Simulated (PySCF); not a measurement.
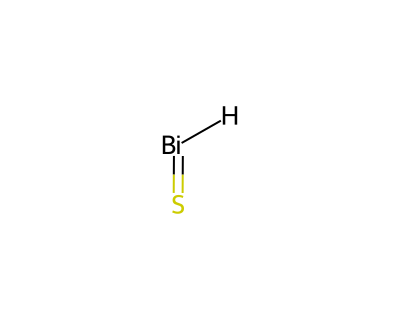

2D structure.

Transcribe the drawing into SMILES.

[S]=[BiH]

What is the molecular formula?

BiHS.

More results for the same structure follow; atom numbers are the same in all pictures, views and colours differ. Computed geometry: PBE0/def2-TZVP with core potentials optimisation.

### Shape

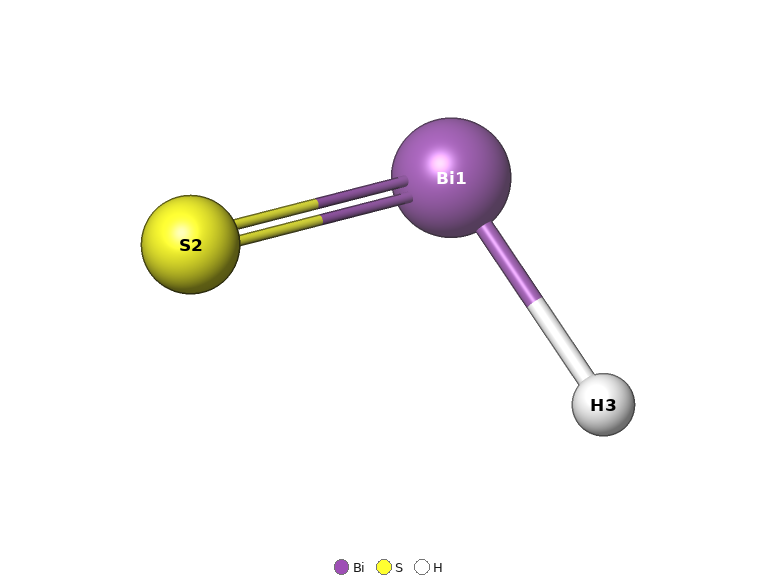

The atoms are numbered.

Give the bond lengths.

```
  bond  length (Å)
Bi1–S2       2.305
Bi1–H3       1.818
```

### Dipole moment

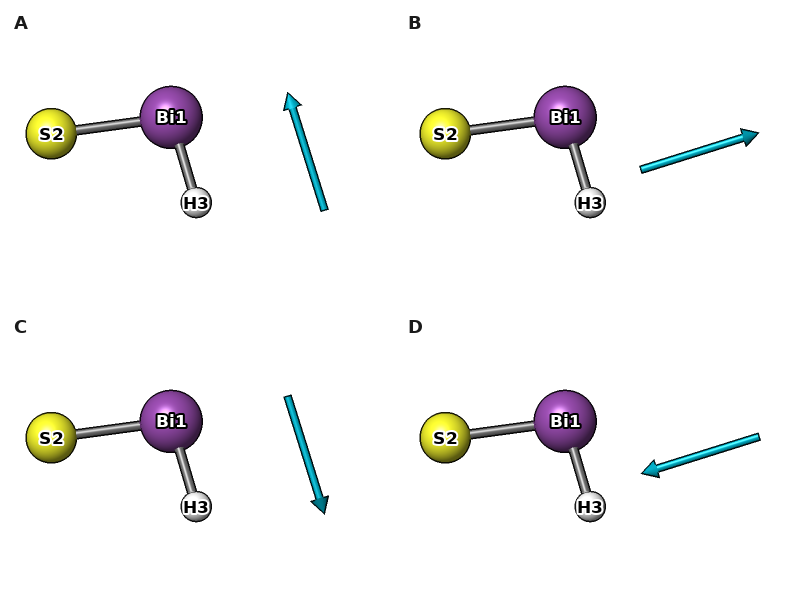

The same molecule four times, each with an arrow. Method: RKS-based PBE0, Bi def2-TZVP with ECP60, S def2-TZVP, H def2-TZVP; scalar-relativistic core potentials; density fitting (PySCF 2.14.0).

Which arrow points along the dipole moment, from the negative to the positive end?

B. The dipole moment is 3.56 D; it points from the side of S2 to the side of Bi1, H3 (the outermost atoms at the two ends).

### Vibrations

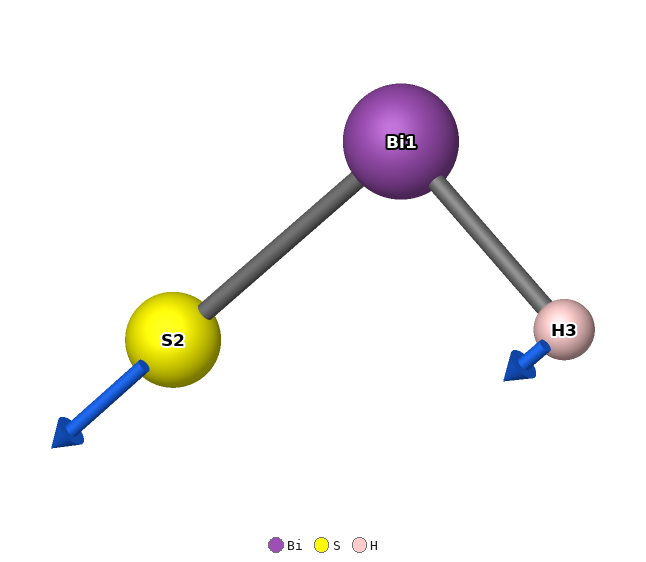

The arrows show one normal mode. Harmonic vibrations computed with RKS-based PBE0, Bi def2-TZVP with ECP60, S def2-TZVP, H def2-TZVP; scalar-relativistic core potentials; density fitting (PySCF 2.14.0) at a stationary point of the same level.

Describe the motion.

Mostly Bi–S stretching.

At what wavenumber does it lie?

442 cm⁻¹, infrared intensity 24 km/mol; it is mode 1 of 3 counted from the lowest.

### Charges

The questions are on atomic polar tensor charges. Level of theory: RKS-based PBE0, Bi def2-TZVP with ECP60, S def2-TZVP, H def2-TZVP; scalar-relativistic core potentials; density fitting (PySCF 2.14.0).

Give the atomic polar tensor charges atom by atom.

```tsv
atom	value (e)
Bi1	0.71
S2	−0.46
H3	−0.26
```

The PySCF run behind this (3 atoms in its input) needed 12 s of wall time on 4 threads (processor not recorded).
